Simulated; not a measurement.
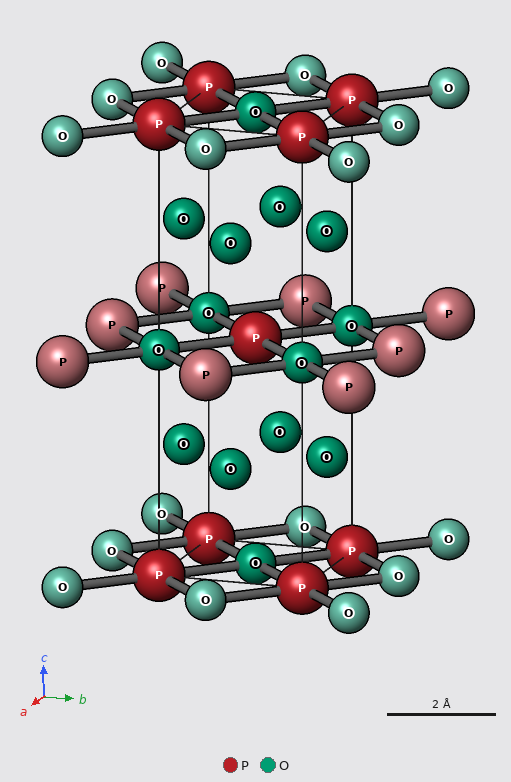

The structure as given in the input (ball-and-stick view of the cell 2 times as large as that of the calculation, set on its symmetry axes, seen slightly off an axis; neighbours outside the cell are drawn fainter).

**Geometry relaxation, with input and output: PO3 (part 1 of 3)**

System: PO3 (4 atoms in the cell).
Method: DFT PBE, scalar-relativistic, plane waves, PAW, spin-polarised.

The structure was built on a prototype by a generator; it need not be a known phase. It belongs to a series of runs on one base structure; here: TiAl3 (D0_22) type (I4/mmm, No. 139).

**Input file**
```yaml
crystal:
  lattice:
    - [0.0, -2.8250522789, 0.0]
    - [2.8250522789, 0.0, 0.0]
    - [-1.4125261394, 1.4125261394, 4.3495626782]
  atoms:
    - { symbol: P, position: [1.0, 0.0, 0.0] }
    - { symbol: O, position: [0.5, 0.5, 0.0], spin: 0.88 }
    - { symbol: O, position: [0.25, 0.75, 0.5], spin: 1.25 }
    - { symbol: O, position: [0.75, 0.25, 0.5], spin: 1.25 }
basis:
  ecutwfc: 420
kpoints:
  mp_grid: { grid: [6, 6, 6] }
hamiltonian:
  xc: pbe
scf:
  occupations: { method: gaussian, width: 0.1 }
  lower_state_search: "off"
output:
  forces: true
  stress: true
  eigenvalues: true
  populations: true
magnetization:
  spin_polarized: true
relax:
  adjacent_minimum: "off"
  f_tol: 0.04
  max_steps: 70
  cell: { stress_tol: 0.4 }
```

Run on 1 thread of Arm Neoverse V2, 112 GiB of memory available, shared host.

Run as:
```bash
dft run input.yaml --threads 1 --pin off --max-ram 2560MiB --backend cpu --events-out ev --progress --plain --runs-dir out
```

**Output**
```
Engine: dft, aarch64-unknown-linux-gnu
Pseudopotentials: kind: paw
Pseudopotential: P, paw, valence charge 5, recommended cutoff 420 eV (normal), P.paw
Pseudopotential: O, paw, valence charge 6, recommended cutoff 420 eV (normal), O.paw
Functional definition: PBE
  parameter kappa = 0.804
  parameter beta = 0.06672455060314922
  exchange = pbe_x(kappa = kappa, mu = beta*pi^2/3)
  correlation = pbe_c(beta = beta)
Crystal: 4 atoms, lattice volume = 34.714 Å³
Basis set: ecut = 420 eV, 691 PW (Γ), exchange–correlation on 40×40×64 points (8 copies of the dense FFT grid, shifted against one another)
Bands: 18, of which v1, the nominal top of the filled ones, is band 12 counted from 1 (11 counted from 0)
Symmetry: 16 space group operations
Space group: I4/mmm (ITA 139), of the structure as read, at distance tolerance 3.3e-5 Å
Magnetic group: BNS 139.531 (UNI 1191), of the structure as read, at distance tolerance 3.3e-5 Å
k-points: 30 of 216
Non-local potential: P, projectors of the file, l = 0: 2, l = 1: 2, l = 2: 2
Non-local potential: O, projectors of the file, l = 0: 2, l = 1: 2, l = 2: 1
PAW form: soft (Blöchl's): semilocal exchange-correlation on the pseudo side does not see the compensation charge
PAW one-centre angular grid: P, 110 points (default); XC on 64 Gauss nodes
PAW one-centre angular grid: O, 110 points (default); XC on 64 Gauss nodes
Starting moments: Σ|m| = 3.38 μB on 3 of 4 sites
Initial wavefunctions: pseudopotential atomic-orbital guess
Functional: x = pbe(κ = 0.804, μ = 0.2195149727645171), c = pbe(β = 0.06672455060314922)
SCF iter   1: F=—  HF=-2447.292536 eV  |F-HF|=—  |Δ(HF+E_count)|=         —  Δρ=1.02e-1 (↑6.67e-2 ↓1.02e-1)  dr2=3.25e0  dr2_m=1.41e0  M=0.883 μB ∫|m|=1.211 μB  β_m=0.30  ethr=3.10e-3  ⟨swp⟩=6.4  Hψ=5795  notcnv=0
preconditioner: auto → Kerker (q_TF=auto, 2.547 Å⁻¹)  [metal: Δε(μ)=0.011 eV  Ē_g=14.486 eV  σ=0.100 eV  W_gap=0.06  n_scr=10 (ndim 8)  ℏωp=30.2 eV  f_vac=0.000  D(μ)=1.10/eV (n_scr^D=10)]
spin=Collinear: Kerker preconditioning applied to the charge; magnetization (m = ρ↑ − ρ↓) channel mixes plain (no charge-response kernel on spin).
SCF iter   2: F=—  HF=-2447.081377 eV  |F-HF|=—  |Δ(HF+E_count)|=   2.11e-1  Δρ=6.98e-2 (↑5.53e-2 ↓6.98e-2)  dr2=8.08e-1  dr2_m=9.52e-1  M=0.669 μB ∫|m|=0.973 μB  β_m=0.30  ethr=3.10e-3  ⟨swp⟩=2.7  Hψ=2130  notcnv=0  defer=94
SCF iter   3: F=—  HF=-2447.125464 eV  |F-HF|=—  |Δ(HF+E_count)|=   4.41e-2  Δρ=4.74e-2 (↑4.74e-2 ↓4.61e-2)  dr2=1.44e-1  dr2_m=6.09e-1  M=0.553 μB ∫|m|=0.799 μB  β_m=0.30  ethr=3.10e-3  ⟨swp⟩=2.4  Hψ=1587  notcnv=0  defer=95
SCF iter   4: F=—  HF=-2447.219878 eV  |F-HF|=—  |Δ(HF+E_count)|=   9.44e-2  Δρ=3.66e-2 (↑3.66e-2 ↓3.33e-2)  dr2=1.40e-2  dr2_m=3.85e-1  M=0.461 μB ∫|m|=0.677 μB  β_m=0.30  ethr=6.24e-4  ⟨swp⟩=2.3  Hψ=1809  notcnv=0  defer=94
SCF iter   5: F=—  HF=-2447.298239 eV  |F-HF|=—  |Δ(HF+E_count)|=   7.84e-2  Δρ=2.92e-2 (↑2.92e-2 ↓2.82e-2)  dr2=3.20e-3  dr2_m=2.61e-1  M=0.372 μB ∫|m|=0.556 μB  β_m=0.30  ethr=6.07e-5  ⟨swp⟩=2.3  Hψ=1768  notcnv=0  defer=94
SCF iter   6: F=—  HF=-2447.354190 eV  |F-HF|=—  |Δ(HF+E_count)|=   5.60e-2  Δρ=2.53e-2 (↑2.51e-2 ↓2.53e-2)  dr2=7.07e-4  dr2_m=2.01e-1  M=0.267 μB ∫|m|=0.425 μB  β_m=0.30  ethr=1.39e-5  ⟨swp⟩=2.1  Hψ=1583  notcnv=0  defer=94
SCF iter   7: F=—  HF=-2447.395081 eV  |F-HF|=—  |Δ(HF+E_count)|=   4.09e-2  Δρ=2.04e-2 (↑1.98e-2 ↓2.04e-2)  dr2=2.23e-4  dr2_m=1.29e-1  M=0.228 μB ∫|m|=0.357 μB  β_m=0.30  ethr=3.07e-6  ⟨swp⟩=2.1  Hψ=1747  notcnv=0  defer=91
SCF iter   8: F=—  HF=-2447.419947 eV  |F-HF|=—  |Δ(HF+E_count)|=   2.49e-2  Δρ=1.52e-2 (↑1.52e-2 ↓1.50e-2)  dr2=3.52e-5  dr2_m=7.24e-2  M=0.222 μB ∫|m|=0.325 μB  β_m=0.30  ethr=9.68e-7  ⟨swp⟩=2.0  Hψ=1824  notcnv=0  defer=90
Mixer restart at iter 8: flushing history
spin-set hold released at iteration 8 (site moments contracting): the magnetisation degrees of freedom join the quasi-Newton model from the next iteration; the mixer history was flushed
SCF iter   9: F=—  HF=-2447.433642 eV  |F-HF|=—  |Δ(HF+E_count)|=   1.37e-2  Δρ=1.13e-2 (↑1.13e-2 ↓1.13e-2)  dr2=9.93e-6  dr2_m=4.05e-2  M=0.220 μB ∫|m|=0.301 μB  β_m=0.65  ethr=1.53e-7  ⟨swp⟩=3.2  Hψ=2083  notcnv=0  defer=90
SCF iter  10: F=—  HF=-2447.453391 eV  |F-HF|=—  |Δ(HF+E_count)|=   1.97e-2  Δρ=2.71e-3 (↑2.54e-3 ↓2.71e-3)  dr2=1.47e-4  dr2_m=2.17e-3  M=0.153 μB ∫|m|=0.175 μB  β_m=0.79  ethr=4.32e-8  ⟨swp⟩=4.0  Hψ=2684  notcnv=0  defer=90
SCF iter  11: F=—  HF=-2447.454907 eV  |F-HF|=—  |Δ(HF+E_count)|=   1.52e-3  Δρ=1.46e-3 (↑1.39e-3 ↓1.46e-3)  dr2=9.19e-5  dr2_m=6.29e-4  M=0.115 μB ∫|m|=0.125 μB  β_m=0.90  ethr=4.32e-8  ⟨swp⟩=3.1  Hψ=2330  notcnv=0  defer=90
SCF iter  12: F=—  HF=-2447.455758 eV  |F-HF|=—  |Δ(HF+E_count)|=   8.51e-4  Δρ=4.94e-4 (↑4.94e-4 ↓4.74e-4)  dr2=6.29e-6  dr2_m=7.24e-5  M=0.050 μB ∫|m|=0.054 μB  β_m=0.95  ethr=4.32e-8  ⟨swp⟩=3.1  Hψ=2346  notcnv=0  defer=90
SCF iter  13: F=—  HF=-2447.455894 eV  |F-HF|=—  |Δ(HF+E_count)|=   1.36e-4  Δρ=2.56e-4 (↑2.56e-4 ↓1.42e-4)  dr2=1.17e-5  dr2_m=1.15e-5  M=0.024 μB ∫|m|=0.025 μB  β_m=0.92  ethr=2.74e-8  ⟨swp⟩=2.9  Hψ=1946  notcnv=0  defer=90
SCF iter  14: F=—  HF=-2447.455906 eV  |F-HF|=—  |Δ(HF+E_count)|=   1.17e-5  Δρ=1.68e-4 (↑1.31e-4 ↓1.68e-4)  dr2=8.65e-7  dr2_m=6.88e-6  M=0.018 μB ∫|m|=0.019 μB  β_m=0.96  ethr=2.74e-8  ⟨swp⟩=2.0  Hψ=1615  notcnv=0  defer=90
SCF iter  15: F=—  HF=-2447.455922 eV  |F-HF|=—  |Δ(HF+E_count)|=   1.60e-5  Δρ=8.10e-5 (↑8.10e-5 ↓4.68e-5)  dr2=2.46e-6  dr2_m=1.12e-6  M=0.008 μB ∫|m|=0.008 μB  β_m=0.98  ethr=3.76e-9  ⟨swp⟩=3.0  Hψ=1986  notcnv=0  defer=90
SCF iter  16: F=—  HF=-2447.455924 eV  |F-HF|=—  |Δ(HF+E_count)|=   2.31e-6  Δρ=3.88e-5 (↑3.88e-5 ↓3.21e-5)  dr2=6.88e-7  dr2_m=2.01e-7  M=0.003 μB ∫|m|=0.003 μB  β_m=0.84  ethr=3.76e-9  ⟨swp⟩=2.0  Hψ=1721  notcnv=0  defer=90
iter 17 did not close the SCF: its close was put off for a magnetic moment that had not settled (scf_convergence_deferred on its scf_iter line)
SCF iter  17: F=-2447.455924 eV  HF=-2447.455924 eV  |F-HF|=2.93e-8  |Δ(HF+E_count)|=   2.19e-7  Δρ=1.64e-5 (↑1.64e-5 ↓1.22e-5)  dr2=2.66e-8  dr2_m=5.95e-8  M=-0.002 μB ∫|m|=0.002 μB  β_m=0.92  ethr=4.35e-10  ⟨swp⟩=9.4  Hψ=6028  notcnv=0
iter 18 did not close the SCF: its close was put off for a magnetic moment that had not settled (scf_convergence_deferred on its scf_iter line)
SCF iter  18: F=-2447.455924 eV  HF=-2447.455924 eV  |F-HF|=1.29e-9  |Δ(HF+E_count)|=   1.73e-7  Δρ=2.35e-6 (↑2.35e-6 ↓1.65e-6)  dr2=1.69e-9  dr2_m=7.43e-10  M=-0.000 μB ∫|m|=0.000 μB  β_m=0.96  ethr=1.16e-10  ⟨swp⟩=2.2  Hψ=3574  notcnv=0
SCF iter  19: F=-2447.455924 eV  HF=-2447.455924 eV  |F-HF|=1.34e-10  |Δ(HF+E_count)|=   3.30e-9  Δρ=3.16e-7 (↑3.16e-7 ↓2.25e-7)  dr2=1.60e-10  dr2_m=2.85e-12  M=0.000 μB ∫|m|=0.000 μB  ethr=7.36e-12  ⟨swp⟩=1.3  Hψ=3047  notcnv=0
WARN: the starting moments were not kept: the SCF closed with an absolute magnetisation of 2.9e-6 μB, where they sum to 3.38 μB in size (3 sites). That is at most 0.1 of that sum. Measured as dr2_m measures the in/out step, that magnetisation stands 4.0e-12 eV from none, at or under the dr2_threshold of 1.0e-7 eV: it is no larger than a step whose dr2_m would equal this threshold. The system may hold no moment; this SCF shows only that its start led to no more than that. To try another start: raise the starting moments (crystal.atoms[].spin, magnetization.per_species, magnetization.initial_magnetization, or on a non-collinear deck that types none of these the spinor_matrix: blocks that start its atoms; where the total moment is fixed, keep their sum and leave initial_magnetization as it is; typed ones take the place of any that the run laid by itself, positive ones on a crystal's lanthanoids without a Hubbard term where scf.initial_density.shell_occupations: [] is typed) or, if the notice of its spin-set hold's release reads "site moments contracting" or "site moments show no strong build", lengthen the hold (scf.mixing.spin_hold: { on: { confirm: 4 } }). Each may lead to a state that holds a moment. A second SCF, from the converged charge density, with the starting moments and any scf.initial_density.shell_occupations laid on it anew, would have followed, and was not run: the deck does not ask for one (magnetization.retry_lost_moments is false, the default). To let it run, set magnetization.retry_lost_moments: true and run the deck again, where that key's refused combinations let it; where memory then withholds it, that run's warning says so.
SCF 1 converged in 19 iterations: F = -2447.455924 eV  dr2 = 1.60e-10
  greatest PAW one-centre occupation: 0.898 electrons in one spin orbital (limit 2), on the O atom at site 3 (counted from 0), in its partial waves of l = 0
relax step   1: F+E_penalty+E_count = -2447.45592446 eV  Δ(F+E_penalty+E_count) = +0.000e0 eV  max|allowed force component| = 1.388e-16 eV/Å  Δτ_max = 0.0000 Å  P = +6.804 GPa  Ω = 34.714 Å³  (19 SCF iters, dr2 threshold 1.00e-7 eV, accepted)
Crystal: 4 atoms, lattice volume = 36.399 Å³
Basis set: ecut = 420 eV, 731 PW (Γ), exchange–correlation on 40×40×64 points (8 copies of the dense FFT grid, shifted against one another)
Initial density: handed on by an earlier stage of this run
Starting moments: Σ|m| = 3.38 μB on 3 of 4 sites; this step starts from the density that it was given
Initial wavefunctions: those handed on with the density
iter 1 solved again at ethr=1.91e-4 eV; its pass at ethr=3.10e-3 eV (dr2=4.40e-2 eV) is discarded
SCF iter   1: F=—  HF=-2447.509164 eV  |F-HF|=—  |Δ(HF+E_count)|=         —  Δρ=6.92e-3 (↑4.65e-3 ↓6.92e-3)  dr2=4.32e-2  dr2_m=4.17e-3  M=-0.041 μB ∫|m|=0.053 μB  β_m=0.30  ethr=1.91e-4  ⟨swp⟩=1.5  Hψ=7042  notcnv=0
preconditioner: auto → Kerker (q_TF=auto, 2.527 Å⁻¹)  [metal: Δε(μ)=0.016 eV  Ē_g=13.763 eV  σ=0.100 eV  W_gap=0.09  n_scr=10 (ndim 8)  ℏωp=29.5 eV  f_vac=0.000  D(μ)=2.31/eV (n_scr^D=24)]
spin=Collinear: Kerker preconditioning applied to the charge; magnetization (m = ρ↑ − ρ↓) channel mixes plain (no charge-response kernel on spin).
SCF iter   2: F=—  HF=-2447.505329 eV  |F-HF|=—  |Δ(HF+E_count)|=   3.84e-3  Δρ=4.34e-3 (↑2.57e-3 ↓4.34e-3)  dr2=1.39e-2  dr2_m=2.23e-3  M=-0.042 μB ∫|m|=0.052 μB  β_m=0.46  ethr=1.88e-4  ⟨swp⟩=1.3  Hψ=1125  notcnv=0
SCF iter   3: F=—  HF=-2447.504989 eV  |F-HF|=—  |Δ(HF+E_count)|=   3.40e-4  Δρ=1.84e-3 (↑1.27e-3 ↓1.84e-3)  dr2=3.26e-3  dr2_m=4.07e-4  M=-0.047 μB ∫|m|=0.053 μB  β_m=0.65  ethr=6.05e-5  ⟨swp⟩=1.4  Hψ=1165  notcnv=0
SCF iter   4: F=—  HF=-2447.504496 eV  |F-HF|=—  |Δ(HF+E_count)|=   4.92e-4  Δρ=7.97e-4 (↑7.37e-4 ↓7.97e-4)  dr2=3.08e-4  dr2_m=1.59e-4  M=-0.063 μB ∫|m|=0.067 μB  β_m=0.82  ethr=1.42e-5  ⟨swp⟩=2.6  Hψ=1844  notcnv=0
SCF iter   5: F=—  HF=-2447.504623 eV  |F-HF|=—  |Δ(HF+E_count)|=   1.27e-4  Δρ=9.69e-4 (↑9.69e-4 ↓7.24e-4)  dr2=4.47e-5  dr2_m=2.28e-4  M=-0.086 μB ∫|m|=0.089 μB  β_m=0.91  ethr=1.34e-6  ⟨swp⟩=2.3  Hψ=1890  notcnv=0  defer=1
SCF iter   6: F=—  HF=-2447.504863 eV  |F-HF|=—  |Δ(HF+E_count)|=   2.39e-4  Δρ=9.53e-4 (↑9.53e-4 ↓9.43e-4)  dr2=1.01e-6  dr2_m=3.00e-4  M=-0.110 μB ∫|m|=0.115 μB  β_m=0.96  ethr=1.94e-7  ⟨swp⟩=2.0  Hψ=1730  notcnv=0  defer=1
SCF iter   7: F=—  HF=-2447.504864 eV  |F-HF|=—  |Δ(HF+E_count)|=   1.45e-6  Δρ=9.52e-4 (↑9.42e-4 ↓9.52e-4)  dr2=1.18e-6  dr2_m=2.99e-4  M=-0.110 μB ∫|m|=0.115 μB  β_m=0.17  ethr=4.40e-9  ⟨swp⟩=2.4  Hψ=1844  notcnv=0  defer=1
SCF iter   8: F=—  HF=-2447.504705 eV  |F-HF|=—  |Δ(HF+E_count)|=   1.59e-4  Δρ=9.31e-4 (↑9.12e-4 ↓9.31e-4)  dr2=2.52e-6  dr2_m=2.81e-4  M=-0.096 μB ∫|m|=0.100 μB  β_m=0.21  ethr=4.40e-9  ⟨swp⟩=3.0  Hψ=2036  notcnv=0  defer=1
SCF iter   9: F=—  HF=-2447.504462 eV  |F-HF|=—  |Δ(HF+E_count)|=   2.42e-4  Δρ=7.00e-4 (↑7.00e-4 ↓6.96e-4)  dr2=7.91e-6  dr2_m=1.59e-4  M=-0.068 μB ∫|m|=0.070 μB  β_m=0.99  ethr=4.40e-9  ⟨swp⟩=3.1  Hψ=2250  notcnv=0  defer=1
SCF iter  10: F=—  HF=-2447.504816 eV  |F-HF|=—  |Δ(HF+E_count)|=   3.53e-4  Δρ=9.67e-4 (↑9.67e-4 ↓8.65e-4)  dr2=6.30e-6  dr2_m=2.78e-4  M=-0.106 μB ∫|m|=0.110 μB  β_m=0.30  ethr=4.40e-9  ⟨swp⟩=3.3  Hψ=2374  notcnv=0  defer=1
SCF iter  11: F=—  HF=-2447.504382 eV  |F-HF|=—  |Δ(HF+E_count)|=   4.34e-4  Δρ=5.74e-4 (↑5.74e-4 ↓5.56e-4)  dr2=1.57e-5  dr2_m=9.91e-5  M=-0.055 μB ∫|m|=0.057 μB  β_m=1.00  ethr=4.40e-9  ⟨swp⟩=3.5  Hψ=2413  notcnv=0  defer=1
SCF iter  12: F=—  HF=-2447.504287 eV  |F-HF|=—  |Δ(HF+E_count)|=   9.53e-5  Δρ=3.49e-4 (↑3.49e-4 ↓3.17e-4)  dr2=3.10e-6  dr2_m=3.62e-5  M=0.031 μB ∫|m|=0.032 μB  β_m=0.68  ethr=4.40e-9  ⟨swp⟩=3.8  Hψ=2517  notcnv=0  defer=1
SCF iter  13: F=—  HF=-2447.504240 eV  |F-HF|=—  |Δ(HF+E_count)|=   4.65e-5  Δρ=9.68e-5 (↑9.68e-5 ↓9.30e-5)  dr2=4.37e-8  dr2_m=2.99e-6  M=0.009 μB ∫|m|=0.009 μB  β_m=0.62  ethr=1.74e-9  ⟨swp⟩=6.3  Hψ=5908  notcnv=0
iter 14 did not close the SCF: its close was put off for a magnetic moment that had not settled (scf_convergence_deferred on its scf_iter line)
SCF iter  14: F=-2447.504236 eV  HF=-2447.504236 eV  |F-HF|=1.02e-8  |Δ(HF+E_count)|=   3.99e-6  Δρ=1.19e-5 (↑1.00e-5 ↓1.19e-5)  dr2=9.49e-9  dr2_m=3.85e-8  M=-0.001 μB ∫|m|=0.001 μB  β_m=0.81  ethr=1.90e-10  ⟨swp⟩=6.2  Hψ=4862  notcnv=0
iter 15 did not close the SCF: its close was put off for a magnetic moment that had not settled (scf_convergence_deferred on its scf_iter line)
SCF iter  15: F=-2447.504236 eV  HF=-2447.504236 eV  |F-HF|=1.84e-8  |Δ(HF+E_count)|=   2.83e-8  Δρ=1.14e-5 (↑1.10e-5 ↓1.14e-5)  dr2=4.06e-10  dr2_m=4.16e-8  M=0.001 μB ∫|m|=0.001 μB  β_m=0.90  ethr=4.13e-11  ⟨swp⟩=1.6  Hψ=3356  notcnv=0
iter 16 did not close the SCF: its close was put off for a magnetic moment that had not settled (scf_convergence_deferred on its scf_iter line)
SCF iter  16: F=-2447.504236 eV  HF=-2447.504236 eV  |F-HF|=4.69e-9  |Δ(HF+E_count)|=   4.06e-8  Δρ=5.77e-6 (↑5.57e-6 ↓5.77e-6)  dr2=1.51e-10  dr2_m=1.07e-8  M=0.001 μB ∫|m|=0.001 μB  β_m=0.95  ethr=1.76e-12  ⟨swp⟩=1.0  Hψ=3456  notcnv=0
iter 17 did not close the SCF: its close was put off for a magnetic moment that had not settled (scf_convergence_deferred on its scf_iter line)
SCF iter  17: F=-2447.504236 eV  HF=-2447.504236 eV  |F-HF|=4.88e-10  |Δ(HF+E_count)|=   1.28e-8  Δρ=1.91e-6 (↑1.80e-6 ↓1.91e-6)  dr2=2.12e-11  dr2_m=1.15e-9  M=0.000 μB ∫|m|=0.000 μB  β_m=0.98  ethr=1.00e-12  ⟨swp⟩=1.0  Hψ=3453  notcnv=0
SCF iter  18: F=-2447.504236 eV  HF=-2447.504236 eV  |F-HF|=1.09e-11  |Δ(HF+E_count)|=   1.50e-9  Δρ=2.76e-7 (↑2.72e-7 ↓2.76e-7)  dr2=2.76e-13  dr2_m=2.51e-11  M=0.000 μB ∫|m|=0.000 μB  ethr=1.00e-12  ⟨swp⟩=1.0  Hψ=2974  notcnv=0
the starting moments were not kept: the SCF closed with an absolute magnetisation of 2.7e-5 μB, where they sum to 3.38 μB in size (3 sites). That is at most 0.1 of that sum. Measured as dr2_m measures the in/out step, that magnetisation stands 5.0e-10 eV from none, at or under the dr2_threshold of 4.0e-7 eV: it is no larger than a step whose dr2_m would equal this threshold.
The SCF converged. Along the directions that its mixing steps explored, a Ritz value of the dielectric operator 1 − χ₀K read negative at each of the last 4 readings (its real part and the size of its imaginary part sum to between -0.32 and -0.22).
SCF 2 converged in 18 iterations: F = -2447.504236 eV  dr2 = 2.76e-13
[... from here on the iterations of each SCF are left out, up to the last one ...]
relax step   2: F+E_penalty+E_count = -2447.50423598 eV  Δ(F+E_penalty+E_count) = -4.831e-2 eV  max|allowed force component| = 1.180e-16 eV/Å  Δτ_max = 0.0000 Å  P = +0.561 GPa  Ω = 36.399 Å³  energy of the carried Pulay correction = -1.377e-2 eV  (18 SCF iters, dr2 threshold 4.00e-7 eV, accepted)
```

Cost: the PBE cell relaxation behind this (4 atoms in its input) needed 23 s of wall time on one thread of Arm Neoverse V2. The machine was shared, so the time is rough. The program was a development build.
